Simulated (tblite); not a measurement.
**Run report: C₄H₈S₂Si, geometry relaxation (part 1 of 2)**

System: C₄H₈S₂Si.
Method: GFN2-xTB geometry optimisation, gas phase (tblite 0.8.0).

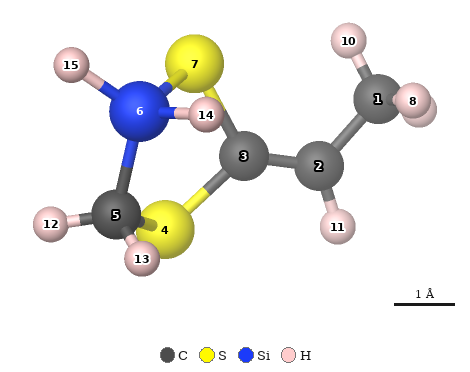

The starting structure (ball-and-stick view, seen at a tilt; atoms are numbered from 1 in the order of the input). Bond lengths as drawn: C–C 1.31 to 1.49 Å, C–H 1.09 to 1.12 Å, C–S 1.81 to 1.82 Å, C–Si 1.86 Å, H–Si 1.45 to 1.47 Å and S–Si 2.17 Å.

Input file
```
{"job": {"kind": "relax", "xc": "GFN2-xTB", "basis": "xTB"}, "charge": 0, "multiplicity": 1}
C      2.735300    -0.403300     0.205800
C      1.489100    -1.021900    -0.337300
C      0.415700    -0.326900    -0.643500
S     -1.158600    -0.909800    -1.309100
C     -2.462300    -0.129900    -0.326700
Si    -1.735800     1.364600     0.507400
S      0.176200     1.469200    -0.519800
H      2.706000    -0.515100     1.324000
H      3.599400    -0.954400    -0.193400
H      2.796800     0.666300    -0.037700
H      1.436300    -2.102600    -0.479700
H     -3.342700     0.139500    -0.941300
H     -2.782400    -0.867600     0.452800
H     -1.361800     1.017000     1.888900
H     -2.515600     2.582900     0.387500
```

The first line tells a small driver script what to run in tblite; the rest is the geometry in Å.

Run on 1 CPU thread, shared host.

Command:
```bash
OMP_NUM_THREADS=1 python <driver script> task.json out
```

Output
```
step      E/eV     max force
  0    -567.17977    2.349
  1    -567.32087    1.583
  2    -567.41776    0.981
  3    -567.47237    0.752
  4    -567.50927    0.423
  5    -567.52367    0.297
  6    -567.54084    0.291
  7    -567.55343    0.341
  8    -567.56691    0.368
  9    -567.57437    0.214
 10    -567.57788    0.116
 11    -567.57985    0.105
 12    -567.58141    0.119
 13    -567.58264    0.102
 14    -567.58354    0.067
 15    -567.58424    0.073
 16    -567.58497    0.071
 17    -567.58582    0.076
 18    -567.58666    0.082
 19    -567.58737    0.063
 20    -567.58801    0.074
 21    -567.58873    0.068
 22    -567.58959    0.084
 23    -567.59063    0.084
 24    -567.59189    0.108
 25    -567.59340    0.130
 26    -567.59514    0.110
 27    -567.59692    0.112
 28    -567.59851    0.098
 29    -567.60007    0.125
 30    -567.60214    0.130
 31    -567.60505    0.156
 32    -567.60809    0.163
 33    -567.61054    0.127
 34    -567.61241    0.093
 35    -567.61366    0.089
 36    -567.61480    0.107
 37    -567.61603    0.101
 38    -567.61755    0.085
 39    -567.61877    0.081
 40    -567.62003    0.088
 41    -567.62090    0.072
 42    -567.62148    0.071
 43    -567.62211    0.080
 44    -567.62286    0.110
 45    -567.62378    0.089
 46    -567.62451    0.051
 47    -567.62502    0.053
 48    -567.62537    0.044
 49    -567.62585    0.056
 50    -567.62615    0.040
 51    -567.62636    0.034
 52    -567.62653    0.034
 53    -567.62675    0.042
 54    -567.62702    0.048
 55    -567.62728    0.046
 56    -567.62748    0.039
 57    -567.62763    0.027
 58    -567.62780    0.034
 59    -567.62805    0.060
 60    -567.62842    0.080
 61    -567.62884    0.071
 62    -567.62923    0.043
 63    -567.62958    0.053
 64    -567.63004    0.082
 65    -567.63079    0.127
 66    -567.63179    0.136
 67    -567.63277    0.092
 68    -567.63346    0.113
 69    -567.63373    0.118
 70    -567.63468    0.089
 71    -567.63566    0.089
 72    -567.63678    0.089
 73    -567.63795    0.092
 74    -567.63893    0.050
 75    -567.63820    0.195
 76    -567.63972    0.048
 77    -567.64008    0.045
 78    -567.63995    0.240
 79    -567.64160    0.033
 80    -567.64194    0.029
 81    -567.64220    0.072
 82    -567.64238    0.041
 83    -567.64260    0.029
 84    -567.64307    0.040
 85    -567.64344    0.042
 86    -567.64370    0.034
 87    -567.64389    0.035
 88    -567.64421    0.041
 89    -567.64440    0.039
 90    -567.64475    0.039
 91    -567.64508    0.046
 92    -567.64540    0.049
 93    -567.64574    0.049
 94    -567.64614    0.061
 95    -567.64673    0.062
 96    -567.64721    0.104
 97    -567.64813    0.088
 98    -567.64959    0.083
 99    -567.65045    0.154
100    -567.65116    0.109
101    -567.65252    0.079
102    -567.65336    0.061
103    -567.65406    0.051
104    -567.65458    0.074
105    -567.65537    0.110
106    -567.65619    0.043
107    -567.65666    0.065
108    -567.65708    0.057
109    -567.65744    0.054
110    -567.65811    0.054
111    -567.65880    0.049
112    -567.65923    0.061
113    -567.65978    0.055
114    -567.66007    0.041
115    -567.66034    0.038
116    -567.66057    0.037
117    -567.66076    0.039
118    -567.66094    0.031
119    -567.66114    0.029
120    -567.66125    0.026
121    -567.66138    0.024
122    -567.66145    0.022
123    -567.66151    0.022
124    -567.66157    0.023
125    -567.66164    0.025
126    -567.66174    0.027
127    -567.66189    0.031
128    -567.66212    0.037
129    -567.66253    0.055
130    -567.66312    0.078
131    -567.66392    0.076
132    -567.66480    0.057
133    -567.66529    0.039
134    -567.66489    0.166
135    -567.66590    0.038
136    -567.66613    0.031
137    -567.66663    0.062
138    -567.66679    0.029
139    -567.66701    0.020
140    -567.66712    0.018
141    -567.66716    0.014
142    -567.66719    0.014
143    -567.66722    0.013
144    -567.66724    0.013
145    -567.66728    0.012
146    -567.66731    0.011
147    -567.66734    0.009
```

Trajectory as extended XYZ (Å, eV, eV/Å), 15 of the 148 frames kept, from step=0 to step=147
```
15
Properties=species:S:1:pos:R:3:forces:R:3 step=0 energy=-567.17977
C     2.7353   -0.4033    0.2058    0.0670  -0.3170   0.5600
C     1.4891   -1.0219   -0.3373   -0.0880  -0.1390  -0.0990
C     0.4157   -0.3269   -0.6435   -1.9510   1.3070  -0.0580
S    -1.1586   -0.9098   -1.3091    0.3520  -1.3520  -0.6500
C    -2.4623   -0.1299   -0.3267   -0.7370  -0.7180   0.5820
Si   -1.7358    1.3646    0.5074    0.9800   0.7200   0.6330
S     0.1762    1.4692   -0.5198    0.4580   0.1020   0.4250
H     2.7060   -0.5151    1.3240    0.2230   0.1050  -0.9250
H     3.5994   -0.9544   -0.1934   -0.2000   0.3690   0.2700
H     2.7968    0.6663   -0.0377   -0.0200  -0.4760   0.0720
H     1.4363   -2.1026   -0.4797    0.1670   0.3080   0.0940
H    -3.3427    0.1395   -0.9413    0.6670  -0.4370   0.0380
H    -2.7824   -0.8676    0.4528    0.0890   0.4370  -0.7210
H    -1.3618    1.0170    1.8889   -0.1490   0.1000  -0.1000
H    -2.5156    2.5829    0.3875    0.1420  -0.0090  -0.1190
15
Properties=species:S:1:pos:R:3:forces:R:3 step=10 energy=-567.57788
C     2.6814   -0.3974    0.1966   -0.0440  -0.0880  -0.0620
C     1.4115   -0.9604   -0.3461   -0.0070  -0.0290  -0.0390
C     0.3217   -0.2623   -0.6391    0.0250  -0.0090   0.0330
S    -1.1358   -1.0449   -1.2823    0.0590   0.0140  -0.0100
C    -2.4070   -0.1682   -0.3069    0.0410  -0.0190  -0.0240
Si   -1.6596    1.3648    0.5463   -0.0230   0.0130   0.0280
S     0.2318    1.5035   -0.4370   -0.0450   0.0950  -0.0230
H     2.6962   -0.5289    1.2795    0.0160   0.0630   0.0100
H     3.5254   -0.9468   -0.2103    0.0770   0.0420  -0.0490
H     2.7802    0.6603   -0.0397   -0.0240  -0.0840   0.0570
H     1.3738   -2.0315   -0.4950    0.0190  -0.0030   0.0230
H    -3.2134    0.0757   -0.9932   -0.0230   0.0340  -0.0290
H    -2.7867   -0.8749    0.4250   -0.0660  -0.0640   0.0560
H    -1.3898    1.0475    1.9426   -0.0400  -0.0010   0.0990
H    -2.4342    2.5714    0.3376    0.0340   0.0350  -0.0690
15
Properties=species:S:1:pos:R:3:forces:R:3 step=21 energy=-567.58873
C     2.6905   -0.4063    0.1846    0.0230  -0.0050   0.0170
C     1.4172   -0.9647   -0.3487   -0.0050  -0.0100  -0.0080
C     0.3277   -0.2599   -0.6276   -0.0120   0.0180   0.0210
S    -1.1262   -1.0421   -1.2733   -0.0420   0.0060   0.0350
C    -2.4082   -0.1746   -0.2954   -0.0130  -0.0430  -0.0320
Si   -1.6704    1.3619    0.5693   -0.0320  -0.0430  -0.0320
S     0.2179    1.5062   -0.4213    0.0520  -0.0050   0.0350
H     2.7216   -0.5443    1.2673    0.0050   0.0230  -0.0110
H     3.5485   -0.9266   -0.2348   -0.0250   0.0030  -0.0630
H     2.7655    0.6550   -0.0363    0.0140  -0.0030   0.0370
H     1.3663   -2.0348   -0.4921    0.0400  -0.0360  -0.0050
H    -3.2011    0.0872   -0.9948    0.0120   0.0030   0.0170
H    -2.8110   -0.8975    0.4145    0.0270   0.0580  -0.0110
H    -1.4452    1.0652    1.9815   -0.0260   0.0180  -0.0010
H    -2.3976    2.5834    0.2852   -0.0190   0.0150   0.0000
15
Properties=species:S:1:pos:R:3:forces:R:3 step=32 energy=-567.60809
C     2.7460   -0.4189    0.1353    0.0220  -0.0080   0.0380
C     1.4578   -1.0026   -0.3263   -0.0340  -0.0140  -0.0580
C     0.3365   -0.3168   -0.5139    0.0190   0.1500   0.0610
S    -1.1154   -1.0534   -1.2004   -0.0760  -0.0390   0.0530
C    -2.4297   -0.1607   -0.2926   -0.0360  -0.0110   0.0050
Si   -1.7365    1.3959    0.5777   -0.1090  -0.0990  -0.0490
S     0.2534    1.4351   -0.1858    0.0260   0.0310   0.0000
H     2.9028   -0.6576    1.1876    0.0660  -0.0520  -0.0030
H     3.5633   -0.8441   -0.4431    0.0450   0.0350   0.0440
H     2.7442    0.6616    0.0271    0.0210   0.0030  -0.0180
H     1.4574   -2.0636   -0.5224   -0.0660  -0.0830  -0.0450
H    -3.1963    0.0898   -1.0262    0.0730  -0.0030   0.0100
H    -2.8725   -0.8628    0.4153    0.0700   0.0380  -0.0130
H    -1.7493    1.1857    2.0235    0.0280   0.0150  -0.0340
H    -2.3661    2.6204    0.1223   -0.0490   0.0360   0.0080
15
Properties=species:S:1:pos:R:3:forces:R:3 step=42 energy=-567.62148
C     2.7900   -0.4427    0.1074   -0.0230   0.0090  -0.0020
C     1.4815   -1.0107   -0.3211   -0.0230   0.0050  -0.0340
C     0.3513   -0.3182   -0.4295   -0.0080   0.0080   0.0090
S    -1.0965   -1.0831   -1.1091    0.0160   0.0320  -0.0040
C    -2.4385   -0.1572   -0.2921   -0.0020   0.0110   0.0290
Si   -1.7954    1.4244    0.5596   -0.0110  -0.0030   0.0000
S     0.2575    1.4137   -0.0319   -0.0260   0.0370  -0.0230
H     3.0276   -0.7590    1.1233    0.0140  -0.0400  -0.0080
H     3.5863   -0.7867   -0.5504   -0.0270  -0.0100   0.0120
H     2.7469    0.6422    0.0809    0.0600   0.0220   0.0310
H     1.4511   -2.0615   -0.5737    0.0360  -0.0170   0.0010
H    -3.1733    0.0672   -1.0631    0.0140  -0.0190   0.0040
H    -2.8966   -0.8322    0.4282   -0.0410  -0.0070   0.0090
H    -1.9010    1.2677    2.0078    0.0100   0.0120  -0.0130
H    -2.3953    2.6440    0.0417    0.0110  -0.0390  -0.0090
15
Properties=species:S:1:pos:R:3:forces:R:3 step=52 energy=-567.62653
C     2.8164   -0.4535    0.0953   -0.0060   0.0080   0.0040
C     1.4927   -0.9944   -0.3207    0.0030  -0.0060  -0.0150
C     0.3551   -0.3085   -0.3895   -0.0080  -0.0220  -0.0150
S    -1.0908   -1.0904   -1.0600    0.0260  -0.0040   0.0010
C    -2.4520   -0.1625   -0.2782    0.0230   0.0010  -0.0090
Si   -1.8263    1.4333    0.5542    0.0060   0.0290   0.0090
S     0.2464    1.4142    0.0327   -0.0020   0.0190  -0.0080
H     3.0930   -0.8502    1.0723    0.0080  -0.0130   0.0070
H     3.5812   -0.7585   -0.6167   -0.0020   0.0010  -0.0080
H     2.7931    0.6308    0.1483   -0.0130   0.0160   0.0270
H     1.4663   -2.0394   -0.5982   -0.0140  -0.0150  -0.0010
H    -3.1614    0.0524   -1.0747   -0.0250  -0.0080   0.0160
H    -2.9335   -0.8273    0.4373    0.0060   0.0020  -0.0080
H    -1.9793    1.3278    2.0010    0.0060  -0.0020   0.0110
H    -2.4053    2.6341   -0.0250   -0.0070  -0.0040  -0.0110
15
Properties=species:S:1:pos:R:3:forces:R:3 step=63 energy=-567.62958
C     2.8026   -0.4578    0.1173    0.0050   0.0040   0.0190
C     1.4831   -0.9846   -0.3281    0.0050  -0.0070   0.0050
C     0.3542   -0.2895   -0.4312    0.0070  -0.0010  -0.0050
S    -1.0920   -1.0731   -1.0944   -0.0100  -0.0210  -0.0300
C    -2.4430   -0.1654   -0.2703    0.0240  -0.0190  -0.0260
Si   -1.8061    1.4378    0.5421   -0.0150  -0.0020   0.0210
S     0.2472    1.4462   -0.0619   -0.0460   0.0140   0.0220
H     3.0643   -0.8871    1.0859    0.0100  -0.0130  -0.0290
H     3.5775   -0.7430   -0.5942   -0.0340   0.0270   0.0210
H     2.7794    0.6245    0.2090   -0.0080  -0.0040  -0.0090
H     1.4462   -2.0339   -0.5884    0.0050  -0.0170   0.0100
H    -3.1791    0.0397   -1.0454   -0.0120   0.0020   0.0170
H    -2.8953   -0.8413    0.4544    0.0230   0.0260   0.0020
H    -1.8969    1.3152    1.9946    0.0120   0.0150  -0.0190
H    -2.4463    2.6203   -0.0112    0.0350  -0.0030   0.0010
```

Time and hardware: the GFN2-xTB geometry optimisation behind this (15 atoms in its input) needed 1.9 s of wall time on one thread of Arm Neoverse N1, with a peak memory of 0.18 GiB. The machine was shared with other jobs.
